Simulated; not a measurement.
# Counting the atoms in a cell of TlGaSe₂

TlGaSe₂ in the tetragonal space group P4̄m2, a = 4.008 Å and c = 7.857 Å. Cell and atoms were relaxed with PBE.

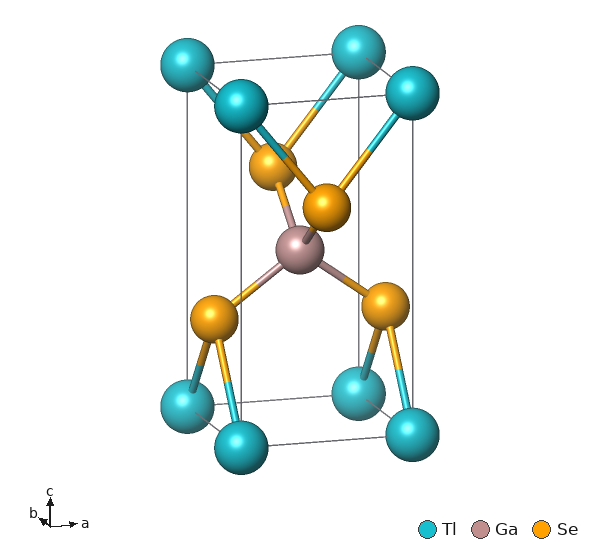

An atom on a face belongs half to this cell, one on an edge a quarter and one at a corner an eighth, since the neighbouring cells share it. That gives:

| element | place | drawn | share of each | atoms |
| --- | --- | --- | --- | --- |
| Tl | at a corner | 8 | 1/8 | 1 |
| Ga | inside | 1 | 1 | 1 |
| Se | on a face | 4 | 1/2 | 2 |

So the cell holds 1 Tl, 1 Ga and 2 Se, which is one formula unit of TlGaSe₂.

Its volume is 126.18 Å³ and the atoms in it weigh 432.05 u, so the density is 432.05 × 1.6605 / 126.18 = 5.69 g/cm³.

This arrangement was built for the calculation; it isn't taken from a measured crystal.

Cost of the run (cell relaxation, PBE, TlGaSe2, 4 atoms, k-mesh 10×10×6, cutoff 420 eV): 65 s of wall time on 2 threads of Arm Neoverse V2, shared host.
